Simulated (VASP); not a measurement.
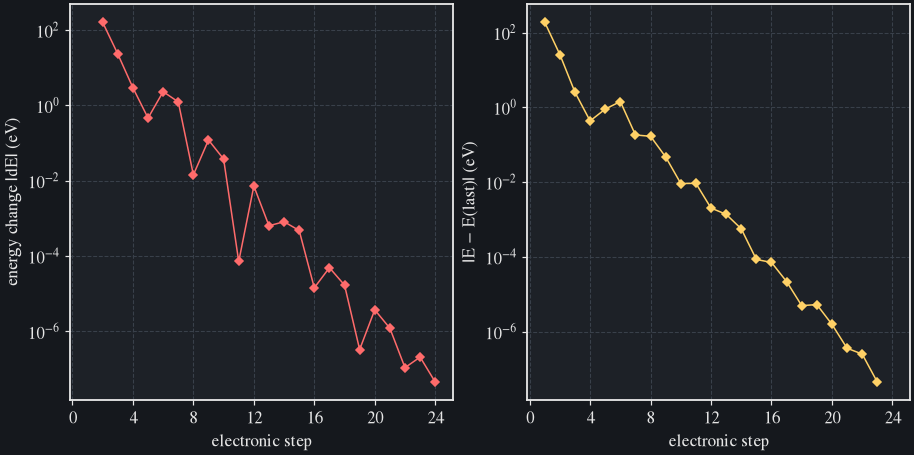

The plot shows the electronic steps of a calculation: energy change |dE|, distance of the free energy from its last value.

NaF (2 atoms in the cell), run with VASP.

INCAR
```
ENCUT = 520.000000
SIGMA = 0.020000
EDIFF = 1.00e-07
GGA = PE
PREC = Accurate
IBRION = -1
ISIF = 2
ISMEAR = -1
NBANDS = 14
NSW = 0
LASPH = .TRUE.
LCHARG = .FALSE.
LWAVE = .FALSE.
LREAL = .FALSE.
ALGO = Damped
TIME = 0.4
NELM = 51
```

KPOINTS
```
KPOINTS created by Atomic Simulation Environment
0
Monkhorst-Pack
8 8 8
0 0 0
```

POSCAR
```
Na F
 1.0000000000000000
     2.8700000000000001    0.0555000000000000   -0.0342000000000000
     0.0555000000000000    2.8216999999999999   -0.0329000000000000
    -0.0342000000000000   -0.0329000000000000    2.8060999999999998
 Na  F
   1   1
Cartesian
  2.8547300200000003  2.8382126899999998  2.7167741500000000
  1.4860130500000002  1.3301319199999999  1.3700796700000000
```

**How did this run end?**

It converged, after 24 steps. The energy change falls unevenly and jumps up by a factor of two or more 5 times on the way down, most sharply at step 12 (by a factor of about 100).

**Read the energy change at the first and at the last step drawn.**

It starts near 200 and ends near 5 × 10⁻⁸ eV.

The VASP run behind this (2 atoms in its input) took 46 s (wall time) on one MPI rank of Intel Xeon Platinum 8488C. Command: `mpirun -np 1 vasp_std`. The host was shared with other jobs, which can slow a run.
